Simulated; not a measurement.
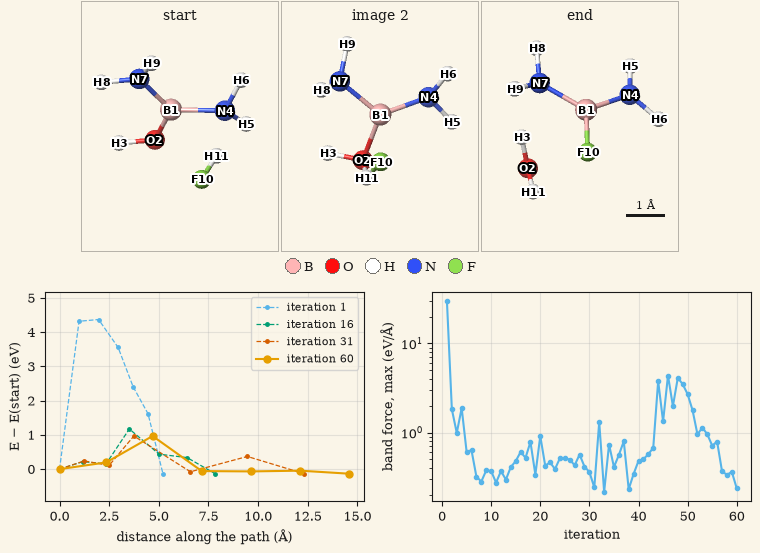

A nudged-elastic-band calculation for BN₂H₆OF. Images are numbered from 0 (start) to 6 (end). The plot follows the band through its iterations. The picture is a ball-and-stick view, seen from a free direction.

Theory: RKS PBE-D4/def2-SVP. Run with 5 movable images; climbing image; force threshold 0.2 eV/Å; iteration limit 60; starting path through a guess of the saddle point.

Judge this run.

The result isn't final. The band hadn't converged when the run stopped after 60 iterations. The largest component of the band force went from 30 to 0.24 eV/Å. The barrier read from it is provisional, though the highest image hardly moved in the last two iterations. The force threshold is so loose that the height of the top is at best an upper bound. The first iteration put the highest image at 4.37 eV. The energy climbs by 0.97 eV to image 2 and then falls by 1.10 eV, so the end point sits at −0.13 eV.

The PBE-D4/def2-SVP path search behind this (11 atoms in its input) lasted 6.7 min of wall time on 2 threads of Arm Neoverse V2, with a peak memory of 0.13 GiB. The host was shared, and the program was a development build.
